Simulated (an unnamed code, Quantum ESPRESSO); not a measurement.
# 1T-PtSSe, 1 layer: the energy at a withheld member of a series

**Set-up.** Quantum ESPRESSO 7.5, PBE, GBRV ultrasoft. Cell and atoms are first relaxed; each strained cell is then held and the atoms relax in it. A periodic run with 15 Å of vacuum in the starting cell and a dipole correction gives the vacuum levels, and bands follow along a path. The series steps biaxial strain. Energies count from the lowest.

```tsv
biaxial strain	energy (eV)
-4 %	0.1187
-3 %	0.0666
-1 %	0.0075
0 %	0.0000
1 %	0.0066
2 %	0.0270
3 %	0.0603
4 %	0.1062
```

**Question.** What is the energy at −2 %?

By hand: The rows at -3 % and -1 % give a slope of (0.0075 − (0.0666))/(−1 − (−3)) = −0.02955, so a straight line gives 0.0370 eV. A parabola through these and the row at -4 % gives 0.0295 eV.

**The withheld run.** 0.0296 eV. The line misses by +0.0074 and the parabola by −0.0001 eV. The parabola does better.

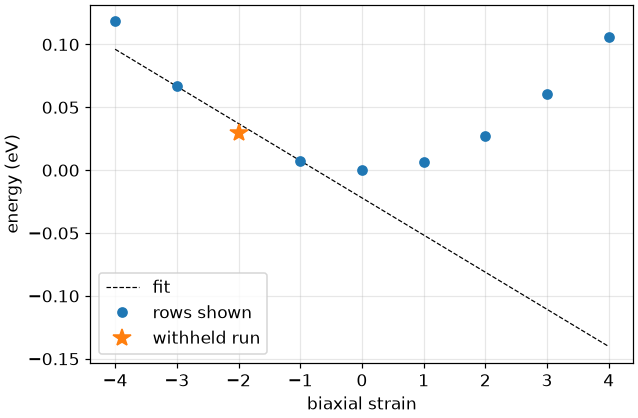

The rows shown, the fit and the withheld run.

Caveats: Semilocal gaps are too small; the 1×1 cell can't ripple over many cells under compression as a free sheet would. No spin-orbit coupling.

Wall times in the study that this comes from, which may hold more runs than are used here (PBE, PtSeS, 3 atoms), all on 8 MPI ranks of Arm Neoverse V1, shared host:

| program | run | k-mesh | cutoff | runs | wall time |
| --- | --- | --- | --- | --- | --- |
| Quantum ESPRESSO's pw.x | relaxation of atoms | 12×12×1 | 50 Ry | 9 | 15 to 95 s each |
| Quantum ESPRESSO's pw.x | SCF | 12×12×1 | 40 Ry | 9 | 28 to 35 s each |
| Quantum ESPRESSO's pp.x | post-processing | – | – | 9 | 1 s each |
| Quantum ESPRESSO's pw.x | bands at fixed density | – | 40 Ry | 9 | 16 to 18 s each |

Each time is that of one step. Some steps read the files of earlier runs, which need not all be listed here.

[Logs are printed without paths, hosts, clocks, repeated set-up lines and the standing remarks that a program may print on its own settings, such as how far it seeks lower states.]
